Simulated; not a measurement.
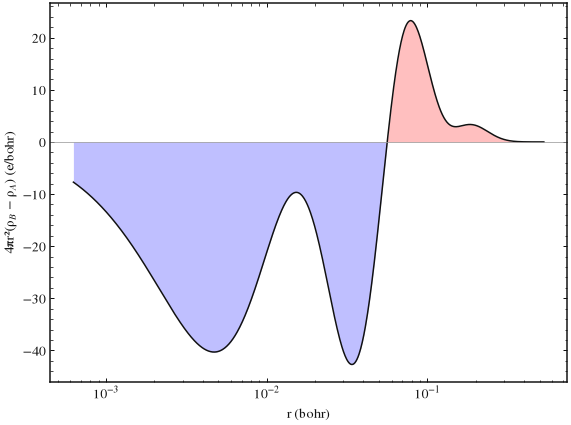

Two nuclei with the same 11 electrons, [Ne] 3s1 (high spin), were computed: Hg⁶⁹⁺; Pu⁸³⁺. Theory: scalar-relativistic Kohn-Sham, PBE, spin-polarised, spherical densities, finite nucleus (computed with the in-house radial solver).

The plot shows the radial density of run B less that of run A; on the logarithmic r axis, areas aren't charges.

Question: Which run is A and which is B? Where does the charge move?

Answer: A is Pu⁸³⁺; B is Hg⁶⁹⁺. B holds 1.4 electrons more than A where the difference is positive (most at r = 0.079 bohr) and 1.4 electrons fewer where it is negative (most at r = 0.034 bohr), with no net change. The larger nuclear charge draws every shell in.

Of two timed runs behind this, the shorter took 0.12 s of wall time and the longer 0.13 s, on one thread (processor not recorded).
